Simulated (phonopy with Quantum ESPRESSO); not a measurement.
# Ta₂N: zone-centre modes as displacements

A single layer of Ta₂N with a hexagonal cell, 2.3 Å from its lowest to its highest nuclei. Drawn is one of the zone-centre modes. The arrows give direction and relative size of each atom's displacement. Modes computed with LDA in Quantum ESPRESSO and phonopy from the forces in 1 × 1 × 1 supercells with displaced atoms (15 × 15 × 1 k-points for the unit cell).

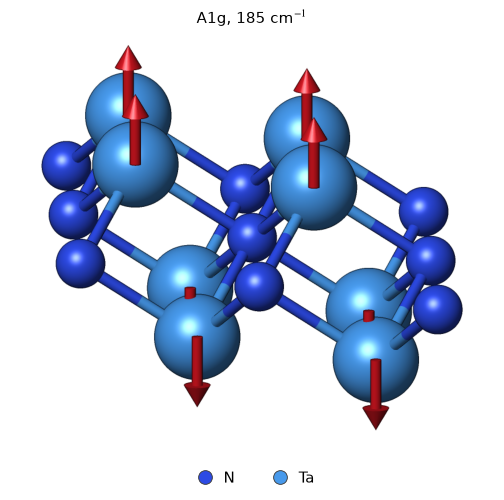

The A1g mode at 185 cm⁻¹: the N atom stays at rest and the Ta atoms move.

Measured cost: 3 min on 4 threads of Arm Neoverse V1, shared host (Quantum ESPRESSO, forces on displaced supercells, LDA, Ta2N, 3 atoms, k-mesh 15×15×1, supercell 1×1×1).

[This study's Quantum ESPRESSO runs used version 7.5.]
